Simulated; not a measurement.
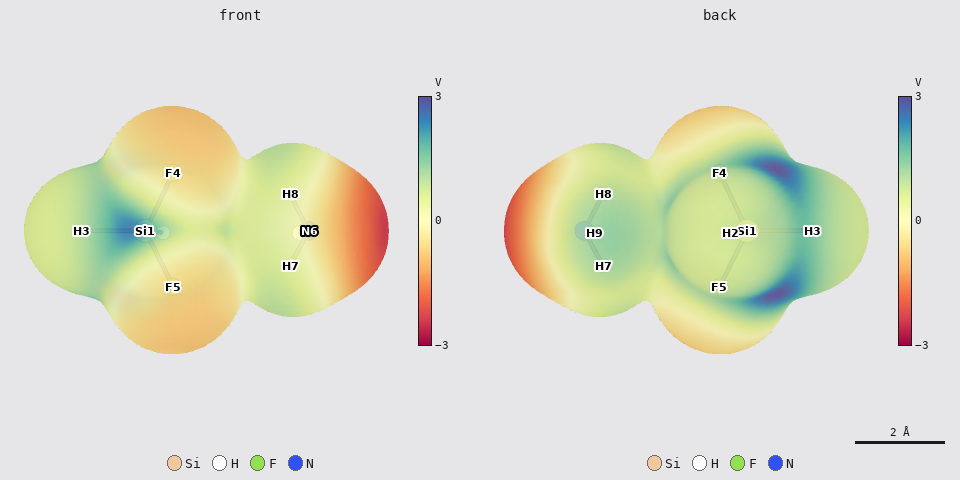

F$_{2}$H$_{2}$Si···NH$_{3}$. The electrostatic potential painted on the density surface at 0.002 e/bohr³, seen from the front and from behind; the colour scale runs from red (negative) to blue (positive).

All numbers below come from an electronic-structure code, RHF/def2-SVP.

```tsv
atom	x (Å)	y (Å)	z (Å)
Si	0.4990	0.0320	-0.1351
H	0.7331	-0.1762	1.2931
H	1.7181	0.0955	-0.9397
F	-0.3185	1.3919	-0.3345
F	-0.4201	-1.1531	-0.6893
N	-2.8510	-0.0468	1.3703
H	-2.6757	-0.7688	0.6937
H	-2.5947	0.8312	0.9541
H	-2.2454	-0.2058	2.1563
```

**Where is the surface potential most negative and most positive?**

The most negative region (about −2.3 V) lies over N6, the most positive (about +2.9 V) over Si1. N6 is a likely acceptor of a hydrogen bond.

Run time: the run behind this (9 atoms in its input) took 12 s of wall time on one thread of Arm Neoverse V1, with a peak memory of 0.15 GiB. The host was shared, and the program was a development build.
